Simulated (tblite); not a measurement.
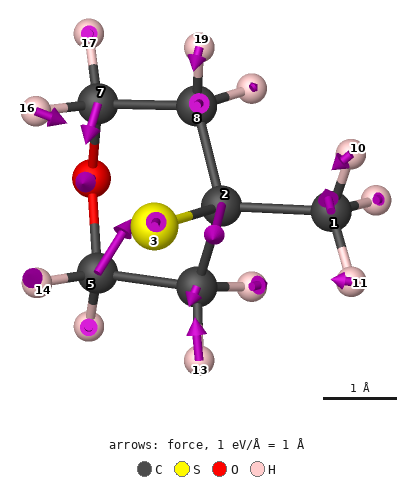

Starting geometry of C$_{6}$H$_{11}$OS (charge −1) with the computed forces as purple arrows. A ball-and-stick model, seen at a tilt.

Computed with GFN2-xTB geometry optimisation, gas phase (tblite 0.8.0). 

### What follows when this structure is relaxed?

It isn't relaxed: the largest force vector, on a C atom, is 1.53 eV/Å. The final displacements have little in common with the starting forces (cosine between the two patterns 0.24). The energy falls by 19.8 kJ/mol in 44 geometry steps. The largest move after the best rigid fit is that of the S atom, 0.25 Å. Largest moves by element: S 0.25 Å, H 0.23 Å, C 0.12 Å, O 0.12 Å. Some distances before and after: C–S 1.860 → 1.817 Å, C–O 1.436 → 1.414 Å, C–C 1.550 → 1.530 Å, C–H 1.110 → 1.092 Å. Among the angles between lasting bonds that change: C–C–H 112.9° → 107.9°, C–C–H 112.0° → 108.0°, C–C–S 105.5° → 109.2°. The run took 0.52 s on 1 thread of Intel(R) Xeon(R) Platinum 8259CL CPU @ 2.50GHz, on a shared host.
